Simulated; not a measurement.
**BrHN2Si (SMILES [NH-][N+]#[Si]Br): density, localisation and related maps**

The calculation's input:

```
crystal:
  periodic: [false, false, false]
  atoms:
    - {symbol: Br, position_ang: [0.922286, -0.597688, 3.038061]}
    - {symbol: N, position_ang: [-0.025453, -3.039633, 0.032563]}
    - {symbol: N, position_ang: [0.795763, -2.369143, 0.625803]}
    - {symbol: Si, position_ang: [2.145476, -1.776890, 1.487923]}
    - {symbol: H, position_ang: [-0.388460, -2.519199, -0.803190]}
basis:
  gaussian:
    orbitals: def2-TZVPD
hamiltonian:
  xc: {name: PBE0}
output: {forces: true, orbitals: {seedname: orbitals}}
```

Run with:

```sh
dft run input.yaml --threads 1 --pin off --max-ram 2610MiB --events-out events.jsonl --progress --plain --runs-dir runs
```

Geometry: B3LYP-D3(BJ)/def2-SVP.

The calculation used isolated molecule in a Gaussian basis; Kohn-Sham density functional theory, functional PBE0.

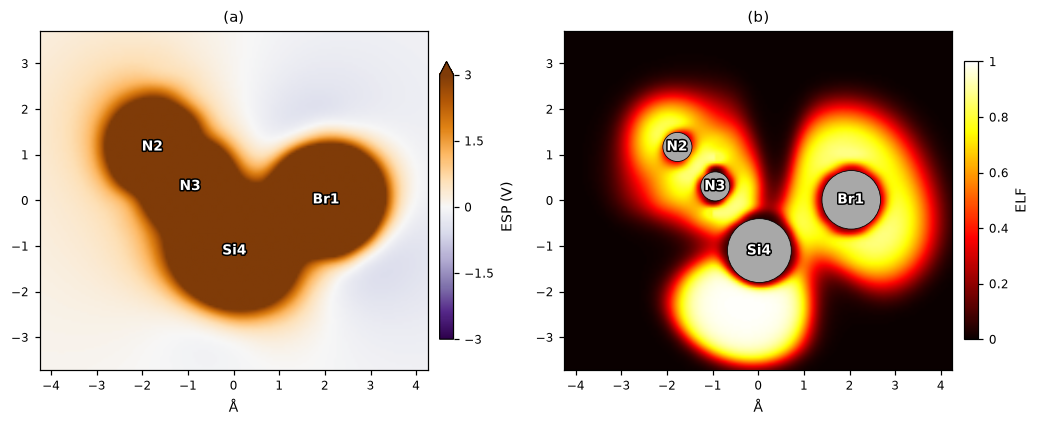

Figure 1. (a) molecular electrostatic potential; (b) ELF on the plane of atoms Br1, Si4 and N3. Grey discs cover the atomic cores in the ELF map.

**Interpret the plot.**

- The section cuts through Br, N and Si sites.
- N–N (1.21 Å): the ELF peaks at about 0.90 between the atoms; a multiple bond.
- Si–N (1.71 Å): the ELF peaks at about 0.85 between the atoms, as expected for a shared but strongly polarised pair.
- Si–Br (2.30 Å): the ELF peaks at about 0.80 between the atoms, as expected for a shared but strongly polarised pair.
- The ELF also peaks beside Si4 and Br1, away from the bonds: lone-pair regions.
- In this plane, outside the dense part of the molecule, the potential is most negative (−0.5 V) near Br1.

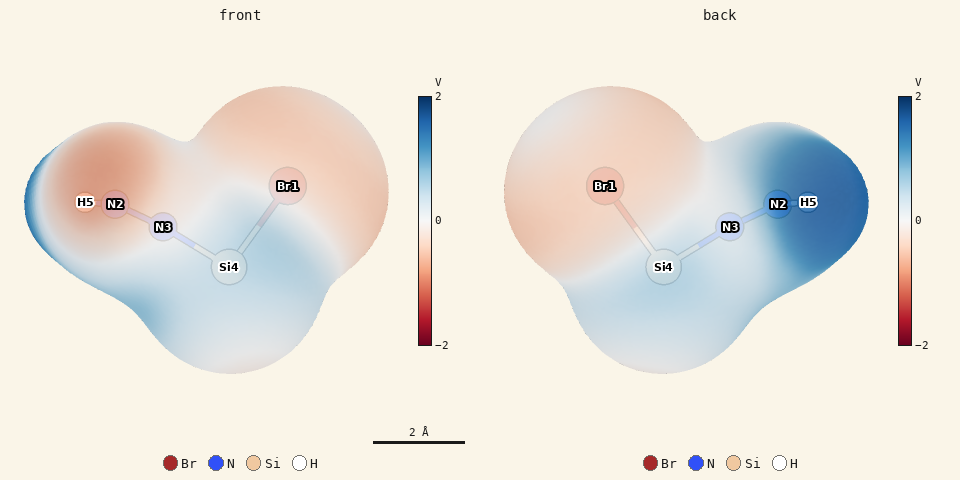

Figure 2. The electrostatic potential painted on the density surface at 0.001 e/bohr³, seen from the front and from behind; the colour scale runs from red (negative) to blue (positive).

**Describe the electrostatic potential map.**

The most negative region (about −0.8 V) lies over N2, the most positive (about +1.6 V) over H5.

**What dipole moment does the calculation give?**

Its dipole moment is 2.20 D.

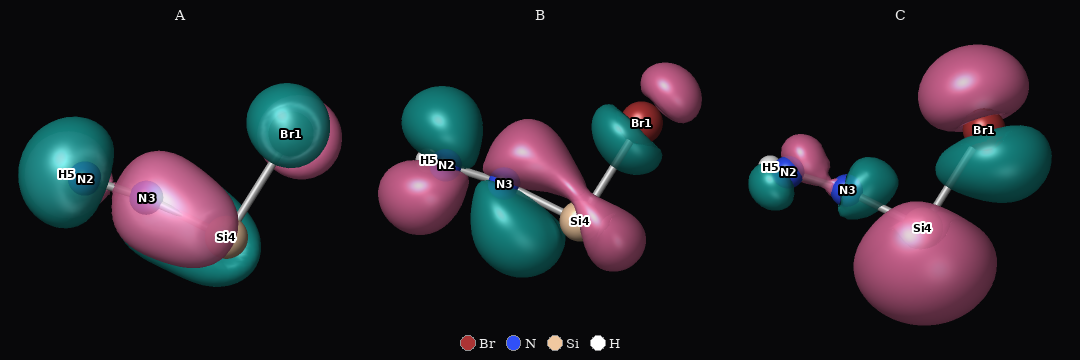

Figure 3. Three frontier orbitals at ±0.1 Å⁻³ᐟ² (teal and pink are the two phases), in no order.

**Which picture is the HOMO−1, the HOMO and the LUMO?**

C is the HOMO−1 (−7.66 eV). It lies mainly on Si4 (about 55 %) and Br1 (about 35 %). A is the HOMO (−6.98 eV). It lies mainly on N3 (about 35 %), N2 (about 30 %), Si4 (about 20 %), Br1 (about 10 %) and H5 (about 10 %). B is the LUMO (−2.84 eV). Its weight (Hirshfeld) is mainly on N2 (about 40 %), N3 (about 30 %), Si4 (about 15 %) and Br1 (about 10 %); π-antibonding (π*) across N2–N3.

**What is the HOMO–LUMO gap?**

4.14 eV between the orbital energies.

Timing: the run behind this (5 atoms in its input) took 6.6 s of wall time on one thread of Intel Xeon 6975P-C (Granite Rapids). The host was shared, and the program was a development build.
